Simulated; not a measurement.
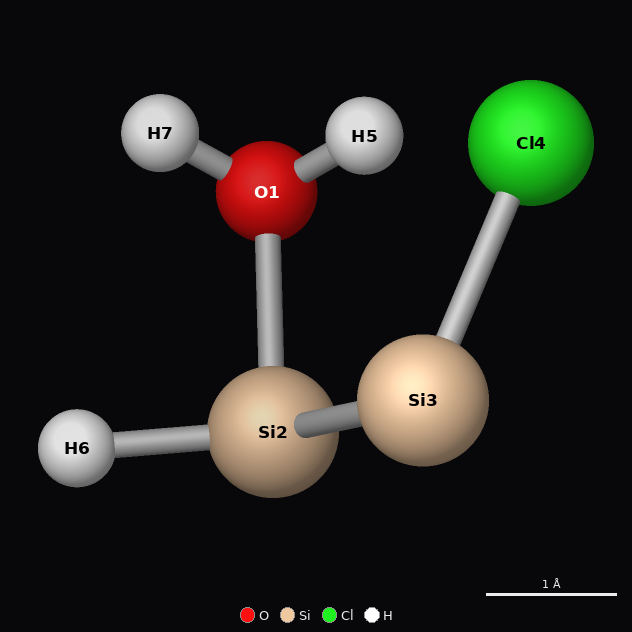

The view is orthographic, and the bar gives the scale. The geometry was computed by an optimisation with PBE-D4/def2-SVP. No frequency run is at hand to confirm it as a minimum.

Reconstruct the coordinates (Å) as seen: x to the right, y up, z towards the viewer, origin at the mean of the atomic positions.

```xyz
7
ClH3OSi2
O   -0.25   0.60  -1.00
Si  -0.20  -1.25  -0.33
Si   0.95  -1.01   1.68
Cl   1.78   0.97   1.03
H    0.50   1.03  -0.46
H   -1.71  -1.38  -0.21
H   -1.07   1.05  -0.71
```

Timing: the run behind this (7 atoms in its input) took 20 s of wall time on 2 threads of Arm Neoverse V1. The host was shared, so the time is rough. The program was a development build.
